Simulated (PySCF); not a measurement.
**Single-point calculation, with input and output: Na₂ (charge −1)**

The run: single-point calculation of Na₂ (25681-79-2), charge −1, multiplicity 2. Method and program: SCS-MP2/def2-TZVPPD, UHF (PySCF 2.14.0).

The geometry is that of the parent species in another charge or spin state. The geometry comes from this level: GFN2-xTB.

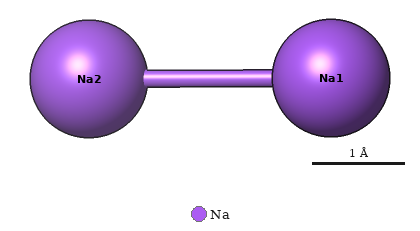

**Figure 1.** The input geometry (ball-and-stick view, seen at a tilt; atoms are numbered from 1 in the order of the input). Sticks mark near contacts. Bond lengths as drawn: Na–Na 2.74 Å.

## The input (calc.py)
```python
from pyscf import gto, mp

mol = gto.M(
    atom=[
    ('Na', (0.000000, 0.000000, 0.000000)),
    ('Na', (0.000000, 0.000000, 2.736820)),
],
    charge=-1,
    verbose=3,
    basis='def2-tzvppd',
    spin=1,
    max_memory=1860,
)

mf = mol.UHF()
mf.conv_tol = 1e-10
mf.kernel()
if not mf.converged:
    mf = mf.newton().run(mf.mo_coeff, mf.mo_occ)

pt = mp.MP2(mf, frozen=2).run()
energy = mf.e_tot + 1.2 * pt.e_corr_os + pt.e_corr_ss / 3
print(f'total energy: {energy:.8f} hartree')
```

Machine: 1 thread of AMD EPYC (Zen 5), 32 GiB of memory available, shared host.

Launched with:
```bash
OMP_NUM_THREADS=1 python calc.py
```

## The program's output
```
WARN: HOMO -0.0152872290720865 >= LUMO -0.0152872290720865

converged SCF energy = -323.703570856619  <S^2> = 1.01661  2S+1 = 2.2508754
E(UMP2) = -324.051123116416  E_corr = -0.347552259796877
E(SCS-UMP2) = -324.038325858146  E_corr = -0.334755001526845
total energy: -324.03832586 hartree
```

## Key numbers

| quantity | value |
| --- | --- |
| outcome | converged |
| total energy | −324.038326 hartree |
| SCF energy | −323.703571 hartree |
| correlation energy | −0.334755 hartree |
| basis functions | 70 |
| ⟨S²⟩ | 1.017 |
| wall time | 0.94 s |
| peak memory | 0.16 GiB |

## Notes

Further notes kept with the run: dipole of an ion depends on the origin; spin contamination. ⟨S²⟩ is 1.02 against 0.75 for a pure state: the solution is spin-contaminated.
